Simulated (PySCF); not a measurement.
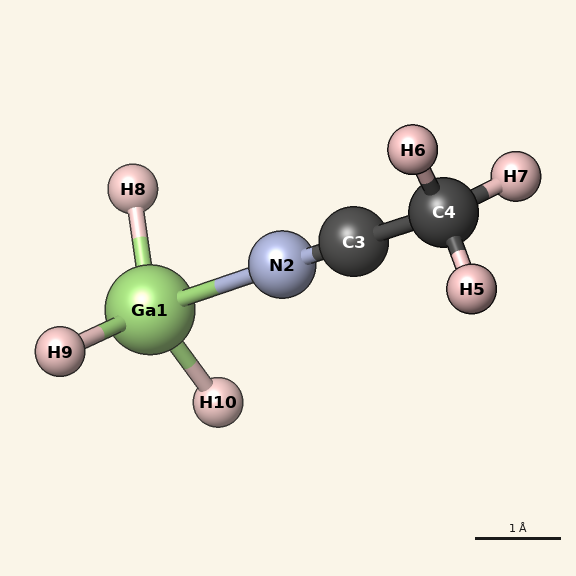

Orthographic view with a scale bar. The geometry was computed by an optimisation with PBE0-D3(BJ)/def2-SVP. No frequency run is at hand to confirm it as a minimum.

Write Cartesian coordinates in Å in the frame of the picture: x to the right, y up, z towards the viewer, origin at the mean of the atomic positions.

```xyz
10
C2H6GaN
Ga  -1.81  -0.60  -1.59
N   -0.26  -0.07  -0.22
C    0.59   0.20   0.51
C    1.64   0.54   1.44
H    1.97  -0.36   1.98
H    1.28   1.28   2.17
H    2.50   0.97   0.89
H   -2.02   0.82  -2.25
H   -2.87  -1.09  -0.53
H   -1.01  -1.69  -2.40
```

The PBE0-D3(BJ)/def2-SVP geometry optimisation behind this (10 atoms in its input) took 69 s on one thread of Intel Xeon at 2.5 GHz, with a peak memory of 0.42 GiB. The host was shared with other jobs, which can slow a run.
